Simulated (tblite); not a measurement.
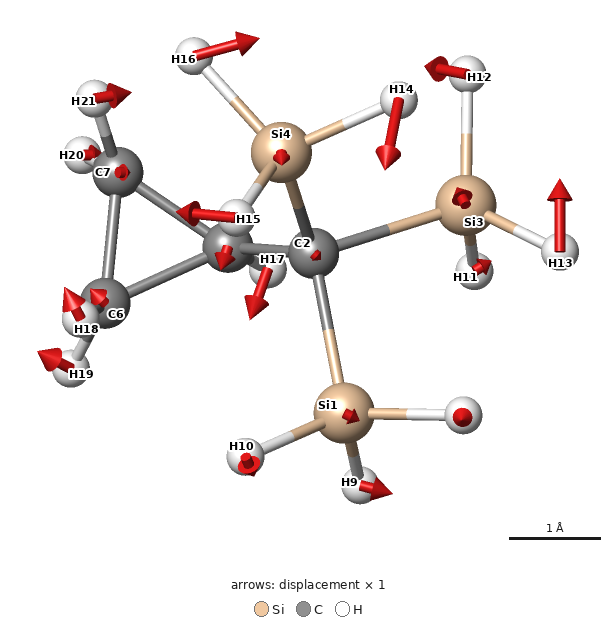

A relaxation of C$_{4}$H$_{14}$Si$_{3}$. The starting structure is drawn; red arrows show the displacements, at their true length. The two geometries are superimposed by the best rigid fit.

A ball-and-stick model, seen from a free direction.

These are results of GFN2-xTB geometry optimisation, gas phase (tblite 0.8.0), not measurements. 

> What did the optimiser do to the structure, and how much energy did it gain?

The largest move after the best rigid fit is that of an H atom, 0.97 Å. Largest moves by element: H 0.97 Å, Si 0.29 Å, C 0.29 Å. Among the contacts that change: C–Si 1.841 → 1.909 Å, C–H 1.124 → 1.081 Å, C–C 1.479 → 1.517 Å, H–Si 1.498 → 1.464 Å. Bond angles that change, for instance: C–C–C 112.8° → 123.4°, Si–C–Si 102.4° → 110.3°, C–C–H 125.6° → 118.6°. Among other motions, torsion angles change about C–Si by about 45°, C–C by about 25°. Over 75 geometry steps the energy falls by 0.721 eV.

The GFN2-xTB geometry optimisation behind this (21 atoms in its input) took 1.2 s (wall time) on one thread of Intel Xeon at 2.7 GHz, with a peak memory of 0.18 GiB. The host was shared with other jobs, which can slow a run.
